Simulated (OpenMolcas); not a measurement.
# Ag²⁺ complex: multiconfigurational calculation

Ag²⁺ with 6 ligands (F; octahedron, 2.215 Å), embedded in KCdF3 by model potentials and point charges, whose field is part of the energies. Computed at this level: state-averaged SS-CASPT2, IPEA shift 0.25, imaginary shift 0.1 hartree, closed shells 4s 4p of the metal and the valence shells of the ligands correlated, active space 9 electrons in the shell 4d, basis ANO-RCC-VTZP on the metal and ANO-RCC-VDZP on the ligands, DKH2 scalar Hamiltonian, spin-orbit coupling by RASSI with atomic mean-field integrals (OpenMolcas).

**The input**
```
&GATEWAY
Basis set
Ag.ANO-RCC-VTZP.
Ag1 0.0 0.0 0.0 Angstrom
End of basis
Basis set
F.ANO-RCC-VDZP.
L1 2.215000 0.000000 0.000000 Angstrom
L2 0.000000 2.215000 0.000000 Angstrom
L3 0.000000 0.000000 2.215000 Angstrom
End of basis
Basis set
Cd.EMB-AIMP.Lopez-Moraza.11s7p.1s1p.ECP.KCdF3.
PseudoCharge
* 3 symmetry-unique lattice sites within 7.6 angstrom
End of basis
Basis set
K.EMB-AIMP.Lopez-Moraza.0s.0s.ECP.KCdF3.
PseudoCharge
* 16 symmetry-unique lattice sites within 7.6 angstrom
End of basis
Basis set
Cd.EMB-AIMP.Lopez-Moraza.0s.0s.ECP.KCdF3.
PseudoCharge
* 10 symmetry-unique lattice sites within 7.6 angstrom
End of basis
Basis set
F.EMB-AIMP.Lopez-Moraza.0s.0s.ECP.KCdF3.
PseudoCharge
* 27 symmetry-unique lattice sites within 7.6 angstrom
End of basis
Symmetry
XYZ
AngMom=0.0 0.0 0.0
AMFI
RICD
XField
1533 Angstrom 0
* Evjen-weighted lattice charges
&SEWARD
&RASSCF
FileOrb=start.orb
Symmetry=1
Spin=2
nActEl=9 0 0
Inactive=24 24
Ras2=5 0
CIRoot=5 5 1
SDav=5
CIMx=300
Iter=150 100
PrWF=0.3
OrbListing=Nothing
MaxOrb=1
LevShft=1.0
>>> COPY $Project.JobIph JOB001
&RASSI
NrOfJobIphs=1 5
1 2 3 4 5
IphNames
JOB001
EJob
SpinOrbit
DIPRint=1.0
SOCoupling=1000.0
Subsets=2
Property=9
'ANGMOM' 1 'ANGMOM' 2 'ANGMOM' 3 'MLTPL  1' 1 'MLTPL  1' 2 'MLTPL  1' 3
'AMFI' 1 'AMFI' 2 'AMFI' 3
SOProperty=3
'ANGMOM' 1 'ANGMOM' 2 'ANGMOM' 3
>>> COPY JOB001 $Project.JobIph
&CASPT2
Multistate=5 1 2 3 4 5
NoMult
Frozen=11 9
IPEA=0.25
Imaginary=0.1
MaxIter=60
WThr=0.0 0.3 0.05
PrWF=0.5
NoMix
```

The file start.orb holds starting orbitals from an earlier step. A driver script formed the levels outside the program, from RASSI's spin-orbit matrix and the CASPT2 energies (for multi-state variants, the effective Hamiltonian), averaged over the components of each term or state. The log and the time are those of the CASPT2 step.

Launched with:
```bash
OMP_NUM_THREADS=1 MOLCAS_MEM=2457 MOLCAS_PROJECT=a pymolcas a.inp > a.log  # once for each step of the input, in one work folder
```

**The program's output (extracts)**
```
--- CASPT2 ---
Orbital specifications:
      -----------------------

      Symmetry species                           1   2
                                                ag  au
      Frozen orbitals                           11   9
      Inactive orbitals                         13  15
      Active orbitals                            5   0
      Secondary orbitals                        61  62
      Deleted orbitals                           0   0
      Number of basis functions                 90  86
Type of calculation                        SS-CASPT2
      Fock operator                              state-specific
      IPEA shift                                 0.25
      Real shift                                 0.00
      Imaginary shift                            0.10
      The input orbitals will be transformed to quasi-canonical
Reference energy:       -5910.9272807997
      E2 (Non-variational):      -1.7738725958
      Shift correction:          -0.0009972647
      E2 (Variational):          -1.7748698605
      Total energy:           -5912.7021506602
      Residual norm:              0.0000007054
      Reference weight:           0.72670
      Contributions to the CASPT2 correlation energy
      Active & Virtual Only:         -0.2249398312
      One Inactive Excited:          -0.2753312856
      Two Inactive Excited:          -1.2736014791
Reference energy:       -5910.9272807995
      E2 (Non-variational):      -1.7738854584
      Shift correction:          -0.0009976384
      E2 (Variational):          -1.7748830968
      Total energy:           -5912.7021638964
      Residual norm:              0.0000007065
      Reference weight:           0.72669
      Contributions to the CASPT2 correlation energy
      Active & Virtual Only:         -0.2249527142
      One Inactive Excited:          -0.2753307062
      Two Inactive Excited:          -1.2736020380
::    CASPT2 Root  1     Total energy:  -5912.70215066
::    CASPT2 Root  2     Total energy:  -5912.70216390
::    CASPT2 Root  3     Total energy:  -5912.64612103
::    CASPT2 Root  4     Total energy:  -5912.64612103
::    CASPT2 Root  5     Total energy:  -5912.64612103
```

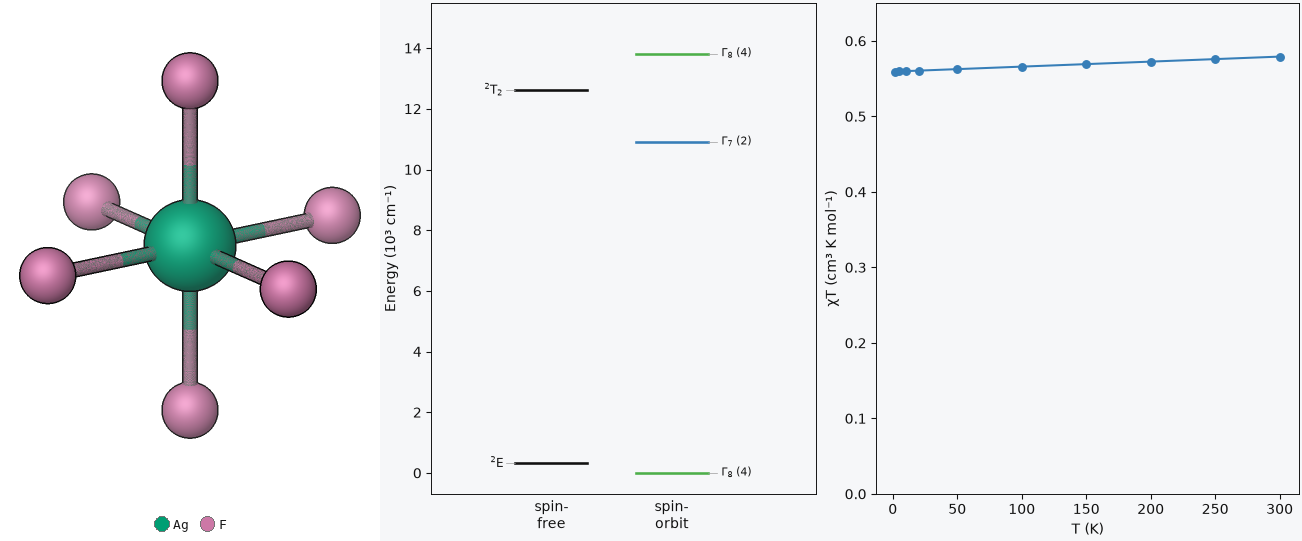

Fig. 1: Ag²⁺ (4d⁹) as a dopant in KCdF₃, a cluster with its 6 nearest F⁻ at 2.215 Å (octahedron) embedded in model potentials and point charges; the geometry was set, not optimised, and its levels and susceptibility. Labels give the representation in O, Td, D4 or D3 as the site allows (double group for half-integer spin) where it could be assigned and, in brackets, the degeneracy; spin-free states, where drawn, share the zero of the spin-orbit levels. Powder susceptibility by Van Vleck's formula. The ground level is Γ₈, 4-fold degenerate, 100 % from states of spin multiplicity 2. The next level lies at 10,900 cm⁻¹ (Γ₇). The lowest spin-free state is ²E, from the free-ion D term; of the same spin there follows at 12,300 cm⁻¹ (²T₂) above it. A ligand-field fit to the spin-free states gives |10Dq| = 12,300 cm⁻¹. χT is 0.560 cm³ K mol⁻¹ at 2 K and 0.579 at 300 K, an effective moment of 2.15 μB.

**Results in brief**

- outcome: converged
- energy of the lowest spin-free term: −5912.70216 hartree
- energy of the lowest spin-orbit level: −5912.70366 hartree
- CASPT2 correlation energy: −1.7749 hartree
- largest spread among components of a term: 2.9 cm⁻¹
- lowest reference weight: 0.727
- hardware: 1 thread of Arm Neoverse V2, 112 GiB of memory available, shared host
- wall time: 25 s
- peak memory: 0.4 GiB

**Notes**

Caveats: orbital doublet at a regular site, Jahn-Teller distortion not allowed for; the geometry is set by hand, with no relaxation.
